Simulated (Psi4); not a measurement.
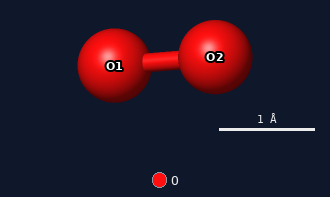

Figure 1. The starting structure (ball-and-stick view, seen at a tilt; atoms are numbered from 1 in the order of the input).

## O2: geometry relaxation (part 1 of 4)

System: O2, multiplicity 3.
Method: M06-L/6-311+G**, UKS (Psi4 1.11).

The geometry comes from this level: PBE0-D4/def2-TZVP.

## Log
```
Psi4 1.11 release

gradient() will perform analytic gradient computation.

   => Loading Basis Set <=

    Name: 6-311+G**
    Role: ORBITAL
    Keyword: BASIS

         ---------------------------------------------------------
                                   SCF
                              UKS Reference
                        1 Threads,   1525 MiB Core
         ---------------------------------------------------------

  ==> Geometry <==

    Molecular point group: c1
    Full point group: D_inf_h

    Geometry (in Bohr), charge = 0, multiplicity = 3:

       Center              X                  Y                   Z               Mass
    ------------   -----------------  -----------------  -----------------  -----------------
         O            1.127038631133    -0.000000000000     0.000000000000    15.994914619570
         O           -1.127038631133     0.000000000000    -0.000000000000    15.994914619570

  Running in c1 symmetry.

  Rotational constants: A = ************  B =      1.48151  C =      1.48151 [cm^-1]
  Rotational constants: A = ************  B =  44414.56439  C =  44414.56439 [MHz]
  Nuclear repulsion =   28.392993031497380

  Charge       = 0
  Multiplicity = 3
  Electrons    = 16
  Nalpha       = 9
  Nbeta        = 7

  ==> Algorithm <==

  SCF Algorithm Type is DF.
  DIIS enabled.
  MOM disabled.
  Fractional occupation disabled.
  Guess Type is SAD.
  Energy threshold   = 1.00e-08
  Density threshold  = 1.00e-08
  Integral threshold = 1.00e-12

  ==> Primary Basis <==

  Basis Set: 6-311+G**
    Blend: 6-311+G**
    Number of shells: 20
    Number of basis functions: 44
    Number of Cartesian functions: 46
    Spherical Harmonics?: true
    Max angular momentum: 2

  ==> DFT Potential <==

   => LibXC <=

    Version 7.1.2

   => Composite Functional: M06-L <=

    M06-L Meta-GGA XC Functional

    Deriv               =              1
    GGA                 =           TRUE
    Meta                =           TRUE

    Exchange Hybrid     =          FALSE
    MP2 Hybrid          =          FALSE

   => Exchange Functionals <=

    1.0000   XC_MGGA_X_M06_L

   => Correlation Functionals <=

    1.0000   XC_MGGA_C_M06_L

   => LibXC Density Thresholds  <==

    XC_MGGA_C_M06_L:  1.00E-12
    XC_MGGA_X_M06_L:  1.00E-15

   => Molecular Quadrature <=

    Radial Scheme          =       TREUTLER
    Pruning Scheme         =           NONE
    Nuclear Scheme         =       TREUTLER

    Blocking Scheme        =         OCTREE
    BS radius alpha        =              1
    Pruning alpha          =              1
    Radial Points          =             99
    Spherical Points       =            590
    Total Points           =         114118
    Total Blocks           =            908
    Max Points             =            256
    Max Functions          =             44
    Weights Tolerance      =       1.00E-15

   => Loading Basis Set <=

    Name: CC-PVDZ-JKFIT
    Role: JKFIT
    Keyword: DF_BASIS_SCF

  ==> Integral Setup <==

  DFHelper Memory: AOs need 0.002 GiB; user supplied 0.786 GiB.
  SCF_SUBTYPE=INCORE selected. In-core MEM_DF algorithm will be used.
  Using in-core AOs.

  ==> MemDFJK: Density-Fitted J/K Matrices <==

    J tasked:                   Yes
    K tasked:                    No
    wK tasked:                   No
    Memory [MiB]:               805
    Algorithm:                 Core
    Schwarz Cutoff:           1E-12
    Mask sparsity (%):       0.0000
    Fitting Condition:        1E-10

   => Auxiliary Basis Set <=

  Basis Set: CC-PVDZ-JKFIT
    Blend: CC-PVDZ-JKFIT
    Number of shells: 48
    Number of basis functions: 140
    Number of Cartesian functions: 162
    Spherical Harmonics?: true
    Max angular momentum: 3

  Cached 100.0% of DFT collocation blocks in 0.331 [GiB].

  Minimum eigenvalue in the overlap matrix is 7.4732393162E-04.
  Reciprocal condition number of the overlap matrix is 1.6848375450E-04.
    Using symmetric orthogonalization.

  ==> Pre-Iterations <==

  SCF Guess: Superposition of Atomic Densities via on-the-fly atomic UHF (no occupation information).

   -------------------------
    Irrep   Nso     Nmo
   -------------------------
     A         44      44
   -------------------------
    Total      44      44
   -------------------------

  ==> Iterations <==

                           Total Energy        Delta E     RMS |[F,P]|

   @DF-UKS iter SAD:  -150.03928241800008   -1.50039e+02   0.00000e+00
   @DF-UKS iter   1:  -150.32837341031703   -2.89091e-01   5.61436e-03 DIIS/ADIIS
   @DF-UKS iter   2:  -150.33851319936673   -1.01398e-02   4.36236e-03 DIIS/ADIIS
   @DF-UKS iter   3:  -150.35084391204558   -1.23307e-02   5.74681e-04 DIIS/ADIIS
   @DF-UKS iter   4:  -150.35108091822406   -2.37006e-04   1.29922e-04 DIIS/ADIIS
   @DF-UKS iter   5:  -150.35109322235027   -1.23041e-05   8.98476e-06 DIIS
   @DF-UKS iter   6:  -150.35109329468645   -7.23362e-08   1.84026e-06 DIIS
   @DF-UKS iter   7:  -150.35109329703764   -2.35119e-09   6.93900e-08 DIIS
   @DF-UKS iter   8:  -150.35109329704139   -3.75167e-12   5.21387e-09 DIIS
  Energy and wave function converged.

  ==> Post-Iterations <==

   Electrons on quadrature grid:
      Nalpha   =    9.0000000034 ; deviation = 3.372e-09
      Nbeta    =    7.0000000072 ; deviation = 7.234e-09
      Ntotal   =   16.0000000106 ; deviation = 1.061e-08

   @Spin Contamination Metric:   9.214222313E-03
   @S^2 Expected:                2.000000000E+00
   @S^2 Observed:                2.009214222E+00
   @S   Expected:                1.000000000E+00
   @S   Observed:                1.000000000E+00

    Orbital Energies [Eh]
    ---------------------

    Alpha Occupied:

       1A    -19.130272     2A    -19.130184     3A     -1.299637
       4A     -0.815098     5A     -0.530215     6A     -0.530215
       7A     -0.527284     8A     -0.265501     9A     -0.265501

    Alpha Virtual:

      10A      0.084000    11A      0.091537    12A      0.129599
      13A      0.129599    14A      0.195517    15A      0.197630
      16A      0.197630    17A      0.221538    18A      0.337617
      19A      0.895041    20A      0.895041    21A      0.910374
      22A      0.929943    23A      0.960858    24A      0.960858
      25A      1.162850    26A      1.467423    27A      2.205134
      28A      2.205134    29A      2.513300    30A      2.513309
      31A      2.799917    32A      2.799930    33A      2.882572
      34A      3.451527    35A      3.451527    36A      3.900925
      37A      4.772097    38A      4.772097    39A      4.904502
      40A      5.028379    41A      5.028379    42A      6.249043
      43A     49.892196    44A     50.035291

    Beta Occupied:

       1A    -19.100100     2A    -19.100013     3A     -1.232448
       4A     -0.726860     5A     -0.475546     6A     -0.442728
       7A     -0.442728

    Beta Virtual:

       8A     -0.154841     9A     -0.154841    10A      0.098754
      11A      0.101187    12A      0.141335    13A      0.141335
      14A      0.197204    15A      0.222355    16A      0.222355
      17A      0.272765    18A      0.345044    19A      0.931874
      20A      0.936454    21A      0.936454    22A      0.946635
      23A      1.020631    24A      1.020631    25A      1.211468
      26A      1.520098    27A      2.254489    28A      2.254489
      29A      2.627695    30A      2.627699    31A      2.924613
      32A      2.924618    33A      2.959768    34A      3.532842
      35A      3.532842    36A      3.936516    37A      4.885785
      38A      4.885785    39A      4.915159    40A      5.149767
      41A      5.149767    42A      6.300208    43A     49.885338
      44A     50.028830

    Final Occupation by Irrep:
              A
    DOCC [     7 ]
    SOCC [     2 ]
    NA   [     9 ]
    NB   [     7 ]

  @DF-UKS Final Energy:  -150.35109329704139

   => Energetics <=

    Nuclear Repulsion Energy =             28.3929930314973795
    One-Electron Energy =                -262.4483517533010399
    Two-Electron Energy =                 100.7486209672691757
    DFT Exchange-Correlation Energy =     -17.0443555425069100
    Empirical Dispersion Energy =           0.0000000000000000
    VV10 Nonlocal Energy =                  0.0000000000000000
    Total Energy =                       -150.3510932970413876

  UHF NO Occupations:
  HONO-2 :    7  A 1.9983881
  HONO-1 :    8  A 1.0000000
  HONO-0 :    9  A 1.0000000
  LUNO+0 :   10  A 0.0016119
  LUNO+1 :   11  A 0.0016119
  LUNO+2 :   12  A 0.0007392
  LUNO+3 :   13  A 0.0005370

Computation Completed

Properties will be evaluated at   0.000000,   0.000000,   0.000000 [a0]

Properties computed using the SCF density matrix

 Multipole Moments:

 ------------------------------------------------------------------------------------
     Multipole            Electronic (a.u.)      Nuclear  (a.u.)        Total (a.u.)
 ------------------------------------------------------------------------------------

 L = 1.  Multiply by 2.5417464519 to convert [e a0] to [Debye]
 Dipole X            :         -0.0000000            0.0000000           -0.0000000
 Dipole Y            :         -0.0000000            0.0000000           -0.0000000
 Dipole Z            :         -0.0000000            0.0000000           -0.0000000
 Magnitude           :                                                    0.0000000

 ------------------------------------------------------------------------------------

	total time  =          4 seconds =       0.07 minutes

         ------------------------------------------------------------
                                   SCF GRAD
         ------------------------------------------------------------

  ==> Geometry <==

    Molecular point group: c1
    Full point group: D_inf_h

    Geometry (in Bohr), charge = 0, multiplicity = 3:

       Center              X                  Y                   Z               Mass
    ------------   -----------------  -----------------  -----------------  -----------------
         O            1.127038631133    -0.000000000000     0.000000000000    15.994914619570
         O           -1.127038631133     0.000000000000    -0.000000000000    15.994914619570

  Nuclear repulsion =   28.392993031497380

  ==> Basis Set <==

  Basis Set: 6-311+G**
    Blend: 6-311+G**
    Number of shells: 20
    Number of basis functions: 44
    Number of Cartesian functions: 46
    Spherical Harmonics?: true
    Max angular momentum: 2

  ==> DFJKGrad: Density-Fitted SCF Gradients <==

    Gradient:                    1
    J tasked:                  Yes
    K tasked:                   No
    wK tasked:                  No
    Integrals threads:           1
    Memory [MiB]:             1144
    Schwarz Cutoff:          1E-12
    Fitting Condition:       1E-10

   => Auxiliary Basis Set <=

  Basis Set: CC-PVDZ-JKFIT
    Blend: CC-PVDZ-JKFIT
    Number of shells: 48
    Number of basis functions: 140
    Number of Cartesian functions: 162
    Spherical Harmonics?: true
    Max angular momentum: 3

   => Molecular Quadrature <=

    Radial Scheme          =       TREUTLER
    Pruning Scheme         =           NONE
    Nuclear Scheme         =       TREUTLER

    Blocking Scheme        =         OCTREE
    BS radius alpha        =              1
    Pruning alpha          =              1
    Radial Points          =             99
    Spherical Points       =            590
    Total Points           =         114118
    Total Blocks           =            908
    Max Points             =            256
    Max Functions          =             44
    Weights Tolerance      =       1.00E-15

  -Total Gradient:
     Atom            X                  Y                   Z
    ------   -----------------  -----------------  -----------------
       1       -0.023995968775     0.000000000000     0.000000000000
       2        0.023995968776    -0.000000000000     0.000000000000

	total time  =          1 seconds =       0.02 minutes

    			-----------------------------------------

    			 OPTKING 3.0: for geometry optimizations

    			        with contributions from

    			-----------------------------------------

	                            ===> Fragment 1 <==

	 Z (Atomic Numbers)          Masses                          Geom
	       8.000000            15.994915          1.12703863 -0.00000000  0.00000000
	       8.000000            15.994915         -1.12703863  0.00000000 -0.00000000

	 - Coordinate -           - BOHR/RAD -       - ANG/DEG -
	 R(1,2)           =         2.254077           1.192806

	        --- Internal Coordinate Step in ANG or DEG, aJ/ANG or AJ/DEG ---
	-------------------------------------------------------------------------------
	           Coordinate      Previous         Force          Change          New
	           ----------      --------        ------          ------        ------
	               R(1,2)       1.19281        0.19770        0.01170       1.20450
	-------------------------------------------------------------------------------

	                                 ==> Convergence Check <==

	Measures of convergence in internal coordinates in au.

	Criteria marked as inactive (o), active & met (*), and active & unmet ( ).

	----------------------------------------------------------------------------------------------~
	   Step    Total Energy     Delta E     Max Force     RMS Force      Max Disp      RMS Disp   ~
	----------------------------------------------------------------------------------------------~
	  Convergence Criteria              o    1.50e-05 *    1.00e-05 *    6.00e-05 *    4.00e-05 *~
	----------------------------------------------------------------------------------------------~
	     1    -150.35109330   -1.50e+02 o    2.40e-02      2.40e-02      2.21e-02      2.21e-02    ~
	----------------------------------------------------------------------------------------------

Next Geometry in Ang
	Fragment 1 (Ang)

	    O   0.6022507610  -0.0000000000   0.0000000000
	    O  -0.6022507610   0.0000000000  -0.0000000000

    Structure for next step:
    Molecular point group: c1
    Full point group: D_inf_h

    Geometry (in Bohr), charge = 0, multiplicity = 3:

    O            1.138088997102    -0.000000000000     0.000000000000
    O           -1.138088997102     0.000000000000    -0.000000000000

gradient() will perform analytic gradient computation.

  ==> Geometry <==

    Molecular point group: c1
    Full point group: D_inf_h

    Geometry (in Bohr), charge = 0, multiplicity = 3:

       Center              X                  Y                   Z               Mass
    ------------   -----------------  -----------------  -----------------  -----------------
         O            1.138088997102    -0.000000000000     0.000000000000    15.994914619570
         O           -1.138088997102     0.000000000000    -0.000000000000    15.994914619570

  Running in c1 symmetry.

  Rotational constants: A = ************  B =      1.45288  C =      1.45288 [cm^-1]
  Rotational constants: A = ************  B =  43556.25810  C =  43556.25810 [MHz]
  Nuclear repulsion =   28.117308999113700

  Charge       = 0
  Multiplicity = 3
  Electrons    = 16
  Nalpha       = 9
  Nbeta        = 7

  ==> Algorithm <==

  SCF Algorithm Type is DF.
  DIIS enabled.
  MOM disabled.
  Fractional occupation disabled.
  Guess Type is READ.
  Energy threshold   = 1.00e-08
  Density threshold  = 1.00e-08
  Integral threshold = 1.00e-12

   => Loading Basis Set <=

    Name: 6-311+G**
    Role: ORBITAL
    Keyword: BASIS

  Reading orbitals from file scr/output.180.npy, no projection.

   => Auxiliary Basis Set <=

  Basis Set: CC-PVDZ-JKFIT
    Blend: CC-PVDZ-JKFIT
    Number of shells: 48
    Number of basis functions: 140
    Number of Cartesian functions: 162
    Spherical Harmonics?: true
    Max angular momentum: 3

  Cached 100.0% of DFT collocation blocks in 0.331 [GiB].

  Minimum eigenvalue in the overlap matrix is 7.8936104680E-04.
  Reciprocal condition number of the overlap matrix is 1.7834258885E-04.
    Using symmetric orthogonalization.

  ==> Pre-Iterations <==

  SCF Guess: Orbitals guess was supplied from a previous computation.
```

Cost: the Psi4 run behind this (2 atoms in its input) took 21 s on one thread of Intel Xeon Platinum 8488C (Sapphire Rapids). Command: `psi4 -n 1 o2.in o2.out`. The host was shared with other jobs, which can slow a run.
